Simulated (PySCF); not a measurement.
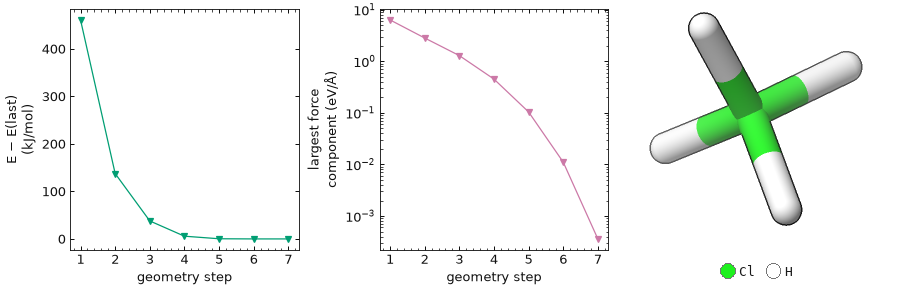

Beside the plot: the molecule at the start.

History of a geometry optimisation. ClH₄ molecule (charge +1); PySCF, RKS-based PBE0, Cl def2-TZVP, H def2-TZVP; non-relativistic Hamiltonian; density fitting. The start has point group Td, which is kept. A held symmetry can leave a saddle point.

The optimisation met its thresholds at geometry 7, counting the start as the first. The energy fell by about 460 kJ/mol from the first step to the last. The largest force component goes from about 6.4 eV/Å at the start to 4 × 10⁻⁴ eV/Å at the end.

Timing: the PySCF run behind this (5 atoms in its input) took 2.1 s (wall time) on 4 threads (processor not recorded).
